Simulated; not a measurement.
# GeH (chair-type functionalised monolayer): band gap by G0W0 on LDA, part 2 of 2

Wanted: the fundamental gap of GeH (chair-type functionalised monolayer) with a many-body correction, and what it costs.

LDA, then G0W0 on it, plane waves, PAW. Known limits of the many-body steps: not at the basis limit; coarse mesh for a sheet; no spin-orbit coupling.

So far. Step 3 (Bands along the symmetry lines): The gap is direct, at Γ.

## Step 4: G0W0 on the 6×6×1 mesh

Now the one-shot GW correction: screening in the RPA, then the self-energy of the levels asked for. This step takes PAW set soft_1 files.

This step: G0W0 on LDA, plane waves, PAW; PAW set soft_1.

input.yaml reads:

```yaml
crystal:
  lattice:
    - [3.9656224036, 0.0, 0.0]
    - [-1.9828112018, 3.4343297434, 0.0]
    - [0.0, 0.0, 30.8]
  atoms:
    - { symbol: Ge, position: [0.3333333333, 0.6666666667, 0.5118603261] }
    - { symbol: Ge, position: [0.6666666667, 0.3333333333, 0.4881396739] }
    - { symbol: H, position: [0.3333333333, 0.6666666667, 0.5618823602] }
    - { symbol: H, position: [0.6666666667, 0.3333333333, 0.4381176398] }
  periodic: [true, true, false]
kpoints:
  mp_grid: { grid: [6, 6, 1] }
hamiltonian:
  xc: lda
  pseudopotentials: { kind: paw, paw: { folder: soft_1 }, xc_functional: pbe }
scf:
  occupations: { method: fixed }
  convergence: { dr2_threshold: 1.0e-10 }
gw:
  n_empty_bands: 1098
  ecut_chi: 110.0
  qp_bands: [v2, c2]
  qp_kpoints: band_edges
  screening: { model: contour_deformation }
```

Started as:

```sh
$ dft run input.yaml --threads 2 --pin off --max-ram 73728MiB --backend cuda --events-out ev --progress --plain --runs-dir out --devices 1 --max-vram 13GiB
```

Numbers of over 12 decimals in the logs are rounded to 6 here.

Output:

```text
GPUs: using 1 of 1 available (devices: 1).
[...]
GPU FFT provider: cuFFT
GPU libraries: cuBLAS 13.8.2, cuFFT 12.4.0, cuSOLVER 12.3.4
Crystal: 4 atoms, lattice volume = 419.473 Å³
Basis set: ecut = 420 eV, 8275 PW (Γ)
Bands: 19, of which v1, the nominal top of the filled ones, is band 15 counted from 1 (14 counted from 0)
Symmetry: 12 space group operations
[...]
k-points: 7 of 36
[...]
GPU buffer pool allocated for 157464 grid points (all kernels)
[...]
SCF iter   1: F=—  HF=-8462.674155 eV  |F-HF|=—  |Δ(HF+E_count)|=         —  Δρ=2.08e-2  dr2=1.71e0  ethr=3.10e-3  ⟨swp⟩=6.7  Hψ=632  notcnv=0  defer=9
[...]
SCF iter   9: F=-8462.045873 eV  HF=-8462.045873 eV  |F-HF|=2.36e-11  |Δ(HF+E_count)|=   1.04e-9  Δρ=7.83e-8  dr2=3.51e-11  ethr=1.00e-12  ⟨swp⟩=12.9  Hψ=762  notcnv=0
SCF 1 converged in 9 iterations: F = -8462.045873 eV  dr2 = 3.51e-11
[...]
NSCF: frozen V_eff on 7 k-points
the band table was solved once the SCF had ended and its energy, with any forces and stress, was formed, with the checks that follow a solve (950 applications of the Hamiltonian). They found nothing against the state; the energy, forces and stress were not computed again (output.eigenvalues in the input reference)
[...]
G₀W₀ screening: q 1/7
[... further progress lines ...]
SCF converged after 9 iterations
Free energy (F): -8462.045873 eV
[...]
Internal energy: -8462.045873 eV  (E = F + TS)
E sigma→0 (E₀):  -8462.045873 eV
Fermi energy:    -4.967574 eV
[...]
--- Band table (eV; the first three rows and the last of 7) ---
  k-point 0: bands = [... 11 lower, -11.3064, -7.4315, -4.9676, -4.9676, -3.7222, -1.2116, -0.7592, -0.7592]
  k-point 1: bands = [... 11 lower, -11.3243, -7.4560, -7.0755, -5.5282, -2.4608, -0.9455 (-0.9455°), -0.7859, 0.1195]
  k-point 2: bands = [... 11 lower, -11.8933, -8.5834, -7.5758, -6.2953, -2.9227, -0.8567, -0.3583, 0.6575]
  k-point 6: bands = [... 11 lower, -13.5661, -8.4889, -8.0654, -8.0654, -0.8848, -0.4355, -0.4355, 2.0943]
  ° read free of the cell's end (the report's vacuum.weakly_bound_levels)
--- G₀W₀: contour deformation, 7 samples at zero and on the imaginary axis and 2 off it, 36 q-points, 1098 empty bands' worth ---
  eigenvalues of the whole cell's RPA ε∞ on this k-mesh (on a slab, of 1 + 4πα/V) = 1.1176, 4.1730, 4.1730; static W/v taken at q = 0 is 0.478817
  gw.qp_kpoints: band_edges: 5 of 7 stored k-points solved, in 1 pass; an edge of the gap read off the rows below is read off those points alone
    valence top: of the k-points left out ik 5 came nearest to being solved in a further pass, in band 14 (counted from 1, as in the quasiparticle table): it holds the edge there only if its correction is more favourable than any solved in that band by at least 2.884 eV; those differ by 0.514 eV
    conduction bottom: of the k-points left out ik 5 came nearest to being solved in a further pass, in band 16 (counted from 1, as in the quasiparticle table): it holds the edge there only if its correction is more favourable than any solved in that band by at least 2.173 eV; those differ by 0.145 eV
  `?` marks the rows in doubt; gw_qp.tsv's column doubts and the gw_qp event give each row's grounds
    ik  band        ε_KS         Σx   Σc(E_QP)       V_xc       Z   E_QP_lin       E_QP  E_QP is
     0    14     -4.9676   -15.6478     0.6476   -14.5353  0.7037    -5.4500    -5.4324  root
     0    15     -4.9676   -15.6478     0.6476   -14.5353  0.7037    -5.4500    -5.4324  root
     0    16     -3.7222   -10.4687    -3.4709   -14.6202  0.7138    -2.9962    -3.0416  root
     0    17     -1.2116    -3.3108    -2.6947    -6.4319  0.7564    -0.7716    -0.7852  root
     1    14     -7.0755   -15.4054     1.3203   -13.5817  0.6805    -7.6021    -7.5789  root
     1    15     -5.5282   -15.4049     0.8235   -14.0945  0.6990    -6.0345    -6.0151  root
     1    16     -2.4608    -8.7600    -3.6810   -13.0398  0.7093    -1.8295    -1.8621  root
     1    17     -0.9455    -3.7765    -2.9141    -7.1807  0.7498    -0.4360    -0.4554  root
     2    14     -7.5758   -16.1797     2.4890   -12.7123  0.6783    -8.6820    -8.5542  root ?
     2    15     -6.2953   -15.3476     1.1598   -13.6597  0.6918    -6.8477    -6.8234  root
     2    16     -2.9227    -7.8394    -3.5738   -11.9633  0.7138    -2.3463    -2.3726  root
     2    17     -0.8567    -4.6471    -3.5714    -8.7639  0.7243    -0.2849    -0.3112  root
     3    14     -7.7693   -16.0731     2.4923   -12.6263  0.6760    -8.8425    -8.7239  root ?
     3    15     -6.5927   -15.3537     1.2943   -13.5161  0.6887    -7.1621    -7.1360  root
     3    16     -3.0396    -8.1250    -3.5800   -12.2466  0.7120    -2.4728    -2.4980  root
     3    17     -1.3654    -4.6325    -3.5210    -8.6741  0.7223    -0.8231    -0.8449  root
     4    14     -7.5817   -16.1074     2.4722   -12.6644  0.6778    -8.6768    -8.5525  root ?
     4    15     -6.6736   -14.9029     1.2486   -13.1053  0.6871    -7.2499    -7.2225  root
     4    16     -1.2436    -5.5311    -3.4819    -9.5489  0.7241    -0.6823    -0.7076  root
     4    17     -1.0681    -8.5797    -4.1981   -13.4188  0.6915    -0.3855    -0.4272  root
```

The job ended after 38 s (1 × NVIDIA H100 80GB HBM3 (shared by 6 runs) with 2 threads of AMD EPYC 7R13 (Zen 3), shared host; peak memory 3.7 GiB).

This step gave:

```yaml
bands_summed: 1113
plane_waves_in_the_screening_matrix: 1115
q_points_in_the_mesh: 36
g0w0_gap_on_the_mesh: 2.391 eV
k_of_the_valence_top: 0, 0, 0
k_of_the_conduction_bottom: 0, 0, 0
starting_gap_on_the_mesh: 1.245 eV
z_at_the_valence_top: 0.7037
z_at_the_conduction_bottom: 0.7138
least_direct_g0w0_gap_on_the_computed_points: 2.391 eV
```

The gap on the mesh goes from 1.25 eV to 2.39 eV, a correction of +1.15 eV. Between the two edge states, bare exchange in place of the xc potential would open the gap by 5.26 eV, and correlation takes back 4.12 eV.

Limits: finite bands, cutoff and mesh; coarse mesh for a sheet; no spin-orbit coupling. v1 is the top filled band, c1 the lowest empty one. The levels before and after the correction (eV, zero at the valence-band top of each column):

```csv
,conduction bottom,valence top
Kohn-Sham,1.25,0.00
G0W0,2.39,0.00
```

```
             level  occupation  energy (eV)
Kohn-Sham  Γ v2-v1           2        0.000
Kohn-Sham     Γ c1           0        1.245
Kohn-Sham     Γ c2           0        3.756
     G0W0  Γ v2-v1           2        0.000
     G0W0     Γ c1           0        2.391
     G0W0     Γ c2           0        4.647
```

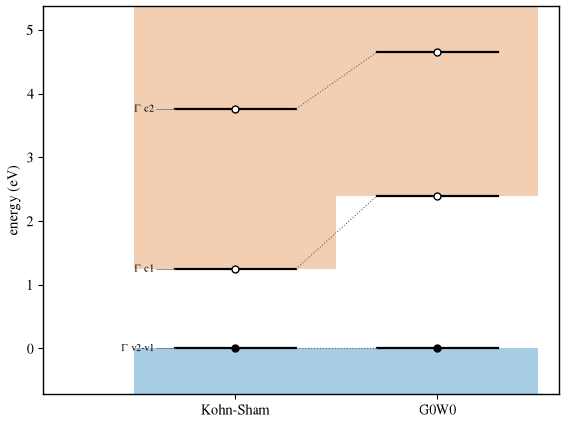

Levels before and after the correction. Shaded: valence and conduction bands. Filled marks are occupied levels, open marks empty ones.

How the two edges are built up, in eV (the quasiparticle level is the starting level plus Σx plus Σc less Vxc):

| run | edge | start | Σx | Σc | Vxc | Z | QP |
| --- | --- | --- | --- | --- | --- | --- | --- |
| G0W0 | valence top | -4.97 | -15.65 | 0.65 | -14.54 | 0.70 | -5.43 |
| G0W0 | conduction bottom | -3.72 | -10.47 | -3.47 | -14.62 | 0.71 | -3.04 |

## Step 5: Spin-orbit coupling

The many-body steps leave out spin-orbit coupling, so its effect is taken from a two-component run, with twice the bands.

This step: DFT, LDA with spin-orbit coupling, plane waves, PAW; PAW set soft_1.

input.yaml reads:

```yaml
crystal:
  lattice:
    - [3.9656224036, 0.0, 0.0]
    - [-1.9828112018, 3.4343297434, 0.0]
    - [0.0, 0.0, 30.8]
  atoms:
    - { symbol: Ge, position: [0.3333333333, 0.6666666667, 0.5118603261] }
    - { symbol: Ge, position: [0.6666666667, 0.3333333333, 0.4881396739] }
    - { symbol: H, position: [0.3333333333, 0.6666666667, 0.5618823602] }
    - { symbol: H, position: [0.6666666667, 0.3333333333, 0.4381176398] }
  periodic: [true, true, false]
kpoints:
  mp_grid: { grid: [6, 6, 1] }
  band_path:
    path:
      - [0, 0, 0]
      - [0.5, 0, 0]
      - [0.3333333333333, 0.3333333333333, 0]
      - [0, 0, 0]
    npoints: 10
hamiltonian:
  xc: lda
  pseudopotentials: { kind: paw_fr, paw: { folder: soft_1 }, xc_functional: pbe }
scf:
  occupations: { method: fermi_dirac, width: 0.02 }
  n_extra_bands: 10
magnetization:
  noncollinear: true
  spin_orbit: true
output:
  eigenvalues: true
  forces: true
  stress: true
```

Output:

```text
[...]
GPUs: using 1 of 1 available (devices: 1).
[...]
non-collinear run that drives no moment, with spin-orbit: no starting moment large enough to seed its density (crystal.atoms[].spin), no starting occupations that ask for one, no magnetisation constraint and no magnetic field, so the semilocal B_xc is pinned to zero
[...]
GPU FFT provider: cuFFT
GPU libraries: cuBLAS 13.8.2, cuFFT 12.4.0, cuSOLVER 12.3.4
Crystal: 4 atoms, lattice volume = 419.473 Å³
Basis set: ecut = 420 eV, 8275 PW (Γ)
Bands: 40, of which v1, the nominal top of the filled ones, is band 30 counted from 1 (29 counted from 0)
Symmetry: 12 space group operations + 12 with time reversal
[...]
k-points: 7 of 36
Projection manifold: j_resolved (fully-relativistic pseudo-atomic orbitals)
[...]
GPU buffer pool allocated for 157464 grid points (all kernels)
[...]
SCF iter   1: F=—  HF=-8462.854962 eV  |F-HF|=—  |Δ(HF+E_count)|=         —  Δρ=2.08e-2  dr2=1.71e0  dr2_m=0.00e0 (ungated)  ethr=3.10e-3  |M|=0.00e0 ∫|m|=0.00e0 μB  |m|>n=0.0e0 m-floor=0.0e0 τ_xc=0.0e0  β_m=0.30  ⟨swp⟩=12.3  Hψ=944  notcnv=0  defer=2
[...]
SCF iter   7: F=-8462.228095 eV  HF=-8462.228095 eV  |F-HF|=3.29e-8  |Δ(HF+E_count)|=   2.08e-7  Δρ=2.67e-6  dr2=2.81e-8  dr2_m=0.00e0 (ungated)  ethr=3.33e-10  |M|=0.00e0 ∫|m|=0.00e0 μB  |m|>n=0.0e0 m-floor=0.0e0 τ_xc=0.0e0  ⟨swp⟩=22.7  Hψ=1085  notcnv=0
SCF 1 converged in 7 iterations: F = -8462.228095 eV  dr2 = 2.81e-8
[...]
SCF converged after 7 iterations
Magnetization: |M| = 0.0000 μB,  M = (+0.0000, +0.0000, +0.0000) μB
Absolute magnetization: 0.0000 μB (∫|m|)
  site 0: m = (+0.0000, +0.0000, +0.0000) μB, |m| = 0.0000 μB  (R = 0.64 Å)
  site 1: m = (+0.0000, +0.0000, +0.0000) μB, |m| = 0.0000 μB  (R = 0.64 Å)
  site 2: m = (+0.0000, +0.0000, +0.0000) μB, |m| = 0.0000 μB  (R = 0.64 Å)
  site 3: m = (+0.0000, +0.0000, +0.0000) μB, |m| = 0.0000 μB  (R = 0.64 Å)
Free energy (F): -8462.228095 eV
[...]
Internal energy: -8462.228095 eV  (E = F + TS)
E sigma→0 (E₀):  -8462.228095 eV
Fermi energy:    -4.293803 eV
[...]
--- Forces (eV/Å), atoms counted from 1 ---
  atom   1  Ge    -0.00000000     0.00000000     0.00025777
  atom   2  Ge     0.00000000    -0.00000000    -0.00025777
  atom   3  H      0.00000000    -0.00000000    -0.00243710
  atom   4  H     -0.00000000     0.00000000     0.00243710
  max |Σ_I F_I| component: 1.81e-19 eV/Å
--- 2D stress c σ (N/m, compression-positive) ---
        0.003876       0.000000       0.000000
        0.000000       0.003876       0.000000
        0.000000       0.000000       0.000000
  P = ½ c Tr σ = 0.0039 N/m
--- Band table (eV; the first three rows and the last of 7) ---
  k-point 0: bands = [... 26 lower, -5.0692, -5.0692, -4.8664, -4.8664, -3.7212, -3.7212, -1.2170 (-1.2170°), -1.2170 (-1.2170°), ... 6 higher]
  k-point 1: bands = [... 26 lower, -7.0746, -7.0746, -5.5270, -5.5270, -2.4616, -2.4616, -0.9465 (-0.9465°), -0.9465 (-0.9465°), ... 6 higher]
  k-point 2: bands = [... 26 lower, -7.5789, -7.5789, -6.2941, -6.2941, -2.9221, -2.9221, -0.8563, -0.8563, ... 6 higher]
  k-point 6: bands = [... 26 lower, -8.0783, -8.0783, -8.0481, -8.0481, -0.8845, -0.8845, -0.4449, -0.4449, ... 6 higher]
  ° read free of the cell's end (the report's vacuum.weakly_bound_levels)
```

The job ended after 7.5 s (1 × NVIDIA H100 80GB HBM3 (shared by 6 runs) with 2 threads; peak memory 1.3 GiB).

Numbers from this step:

| Property | Result |
| --- | --- |
| filled bands | 30 |
| gap | 1.145 eV |
| valence top at | Γ |
| conduction bottom at | Γ |
| least direct gap | 1.145 eV |
| cell height | 30.80 Å |
| thickness between outer atoms | 3.812 Å |
| ionisation potential (top face) | 4.866 eV |
| electron affinity (top face) | 3.721 eV |

The gap stands −0.10 eV against LDA.

With spin-orbit coupling the LDA gap goes from 1.245 eV to 1.145 eV, a change of −0.100 eV, read at the same corners and edge points and on the mesh. Added to the G0W0 gap, 2.391 eV, it gives 2.291 eV.

## Step 6: Summary of results

```
LDA gap                    : 1.25 eV, direct
G0W0 gap on the mesh       : 2.39 eV, from k = Γ to k = Γ
with the spin-orbit change : 2.29 eV
GW settings                : 6×6×1 mesh, 1098 empty bands, screening to 110 eV, PAW set soft_1 files
known limits               : not at the basis limit; coarse mesh for a sheet
```

**Reading.** The correction moves the gap on the mesh from 1.25 eV to 2.39 eV (+1.15 eV): the valence edge shifts by −0.46 eV and the conduction edge by +0.68 eV on the run's own scale; in a sheet such absolute shifts are far from their band limit. Z is 0.70 and 0.71 at the edges, as usual for well-defined quasiparticles. The GW step took 38 s, about 5.6 times the 6.8 s of the LDA step. Bands and cutoff are finite, so the gap is not at the basis limit. The miss can reach some tenths of an eV and take either sign; the mesh is an error of its own. The mesh in the plane is coarse for a sheet; gap and any exciton binding can still move on denser ones.

[Paths, hosts, dates, memory and timing lines, banners, echoed tables and standing remarks are left out of the program output.]

[Logs are printed without paths, hosts, clocks, repeated set-up lines and the standing remarks that a program may print on its own settings, such as how far it seeks lower states.]

[Runs of the session that timed out or met a known fault of the program may be left out.]

[Cells called generated may have been cut or substituted from an entry of the Crystallography Open Database or the Materials Project.]

[Hosts, paths, dates, database ids (printed as entryN), source tags and the programs' standing remarks are cut or masked in the printed files.]
